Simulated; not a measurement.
## Electronic structure of C2HBNaO (SMILES C#[C][Na-][B]=O) (charge −1) in real space

```csv
atom,x (Å),y (Å),z (Å)
C,0.0000,0.0000,-2.8770
C,0.0000,0.0000,-1.6394
B,0.0000,0.0000,3.2711
Na,0.0000,0.0000,0.6964
O,0.0000,0.0000,4.4980
H,0.0000,0.0000,-3.9492
```

Geometry: B3LYP-D3(BJ)/def2-SVPD.

All numbers below come from isolated molecule in a Gaussian basis; Kohn-Sham density functional theory, functional PBE0.

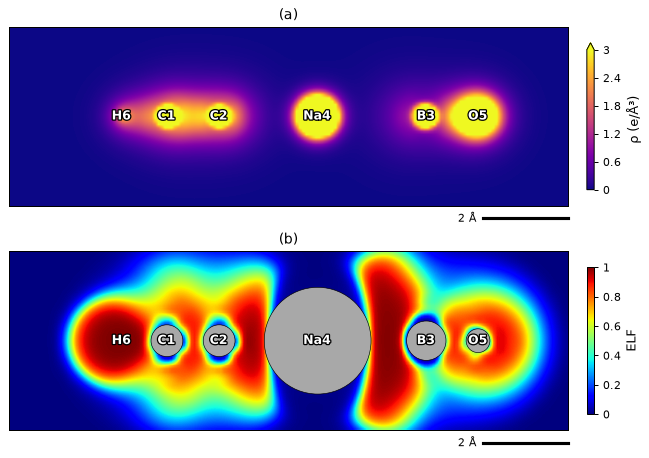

Figure 1. (a) total electron density; (b) ELF on a plane that holds the molecular axis. Grey discs cover the atomic cores in the ELF map.

What do the fields say about this system?

The plane passes through C, B, Na, O and H nuclei.
B–O (1.23 Å): ρ at the midpoint is about 3 e/Å³; the ELF peaks at about 0.85 between the atoms (a short, strongly polar bond).
C–C (1.24 Å): ρ at the midpoint is about 2.7 e/Å³; the ELF peaks at about 0.90 between the atoms (a short, multiple covalent bond).
C–Na (2.34 Å): ρ at the midpoint is about 0.25 e/Å³; the ELF peaks at about 1 in the valence shell of C, 0.7 Å from its nucleus, and is about 0.45 at the midpoint.
Na–B (2.57 Å): ρ is about 0.2 e/Å³ halfway; the ELF peaks at about 1 in the valence shell of B, 0.9 Å from its nucleus, and is about 0.75 at the midpoint.
C–H (1.07 Å): ρ is about 2 e/Å³ halfway; the ELF climbs to about 1 towards the hydrogen, as it does in any bond to H (an ordinary covalent bond to hydrogen).
The ELF also peaks beside O5, away from the bonds: lone-pair regions.

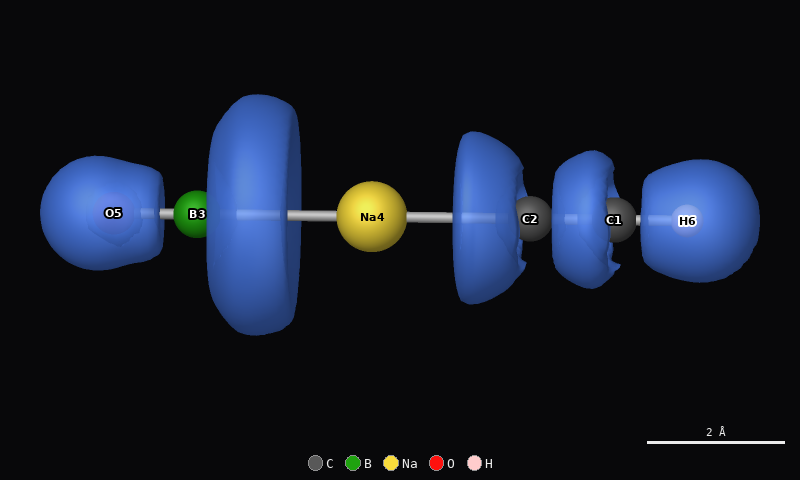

Figure 2. Isosurface of the electron localisation function at 0.75 (blue), seen from one side. Core shells and regions of very low density are left out.

What do the ELF domains correspond to?

The surface consists of one region between bonded C–C atoms (shared pairs), one region around a hydrogen nucleus, one lobe of the valence shell of B pointing towards Na, one lobe of the valence shell of C pointing towards Na and one region on O in which the atom's valence shell and bonds are merged.

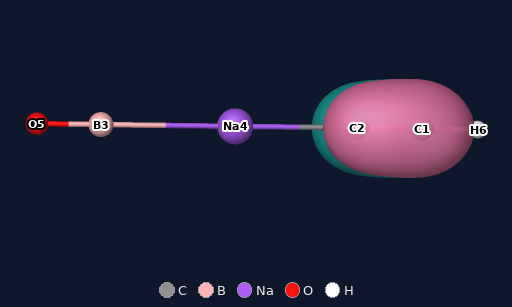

Figure 3. The HOMO−1 at ±0.15 Å⁻³ᐟ² (teal and pink are the two phases), seen from one side.

Where does this orbital lie, and at what energy?

By Hirshfeld shares it lies mainly on C1 (about 50 %) and C2 (about 45 %); it vanishes on the molecular axis (π type); π-bonding across C1–C2. It is one of a degenerate set, so its orientation is arbitrary. Its energy is −2.83 eV.

The run behind this (6 atoms in its input) needed 5.1 s on 2 threads of Arm Neoverse V1. Command: `dft run input.yaml --threads 2 --pin off --max-ram 4350MiB --events-out events.jsonl --progress --plain --runs-dir runs`. The host was shared, so the time is rough. The program was a development build.
